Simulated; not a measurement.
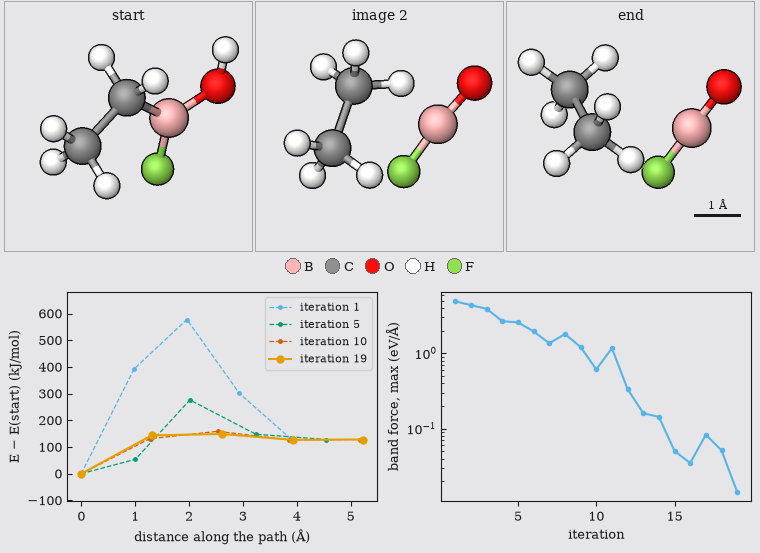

A nudged-elastic-band calculation for C2H6BFO. Images are numbered from 0 (start) to 4 (end). The plot follows the band through its iterations. The picture is a ball-and-stick view, seen from a free direction.

Computed with RKS PBE0-D4/cc-pVDZ.

Input
```yaml
crystal:
  periodic: [false, false, false]
  atoms:
    - {symbol: B, position_ang: [-0.422245, 0.009180, 1.158951]}
    - {symbol: C, position_ang: [0.461540, 0.152647, -0.133513]}
    - {symbol: C, position_ang: [-0.157408, -0.404692, -1.410226]}
    - {symbol: O, position_ang: [-0.169690, 0.627860, 2.338142]}
    - {symbol: H, position_ang: [0.604408, 1.193335, 2.312288]}
    - {symbol: F, position_ang: [-1.496027, -0.778424, 1.155225]}
    - {symbol: H, position_ang: [1.415714, -0.353970, 0.069485]}
    - {symbol: H, position_ang: [0.733197, 1.207111, -0.268778]}
    - {symbol: H, position_ang: [-1.084711, 0.115321, -1.660781]}
    - {symbol: H, position_ang: [0.519045, -0.306076, -2.261936]}
    - {symbol: H, position_ang: [-0.403721, -1.462391, -1.298858]}
basis:
  gaussian: {orbitals: cc-pVDZ}
hamiltonian: {xc: pbe0, dispersion: d4}
neb:
  images: 3
  climbing: false
  max_iterations: 40
  initial_path: idpp
  f_tol: 0.02
  final_atoms:
    - {symbol: B, position_ang: [-0.976832, -0.562148, 2.217226]}
    - {symbol: C, position_ang: [0.930861, 0.415426, -0.363553]}
    - {symbol: C, position_ang: [-0.203076, 0.022961, -1.294932]}
    - {symbol: O, position_ang: [-1.454845, 0.519234, 2.456918]}
    - {symbol: H, position_ang: [0.580640, 1.074389, 0.435242]}
    - {symbol: F, position_ang: [-0.479025, -1.718615, 1.975372]}
    - {symbol: H, position_ang: [1.394341, -0.461793, 0.096420]}
    - {symbol: H, position_ang: [1.718134, 0.949074, -0.900760]}
    - {symbol: H, position_ang: [-0.659629, 0.901734, -1.755211]}
    - {symbol: H, position_ang: [0.147590, -0.628393, -2.098762]}
    - {symbol: H, position_ang: [-0.998058, -0.511967, -0.767961]}
```

Launched with:
```bash
dft run in.yaml --threads 4 --pin off --events-out ev --progress --plain --max-ram 9574MiB
```

How did the profile develop, and is the result final?

The run is converged, with reservations. The band converged in 19 iterations. The largest component of the band force went from 4.9 to 0.014 eV/Å. No image climbed, so unless symmetry puts the highest image on the saddle point, the true maximum along this path can be higher. The largest force component is 0.44 eV/Å at the start and 0.39 eV/Å at the end; unless such forces sit on atoms held in place, that end is no minimum, and the barrier measured from it can be far off. The first iteration put the highest image at 577.7 kJ/mol. The highest point, image 2, lies 148.8 kJ/mol above the start and 20.7 kJ/mol above the end; the end is at +128.1 kJ/mol relative to the start.

Cost: the run behind this (11 atoms in its input) took 85 s on 4 threads of Arm Neoverse V2. The host was shared with other jobs. The program was a development build.
